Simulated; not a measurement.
# Counting the atoms in a cell of CSe₂

CSe₂ in the cubic space group Fm3̄m, a = 5.830 Å. This is the relaxed structure, by PBEsol.

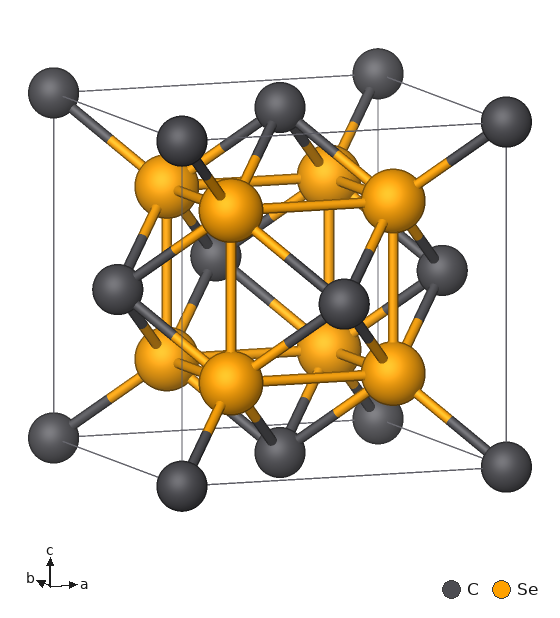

An atom on a face belongs half to this cell, one on an edge a quarter and one at a corner an eighth, since the neighbouring cells share it. That gives:

| element | place | drawn | share of each | atoms |
| --- | --- | --- | --- | --- |
| C | at a corner | 8 | 1/8 | 1 |
| C | on a face | 6 | 1/2 | 3 |
| Se | inside | 8 | 1 | 8 |

So the cell holds 4 C and 8 Se, which is four formula units of CSe₂.

Its volume is 198.14 Å³ and the atoms in it weigh 679.81 u, so the density is 679.81 × 1.6605 / 198.14 = 5.70 g/cm³.

The structure was constructed for the calculation and doesn't come from an experiment.

Cost of the run (cell relaxation, PBEsol, CSe2, 3 atoms, k-mesh 12×12×12, cutoff 420 eV): 12 s of wall time on 2 threads of AMD EPYC 7R43 (Zen 3), shared host.
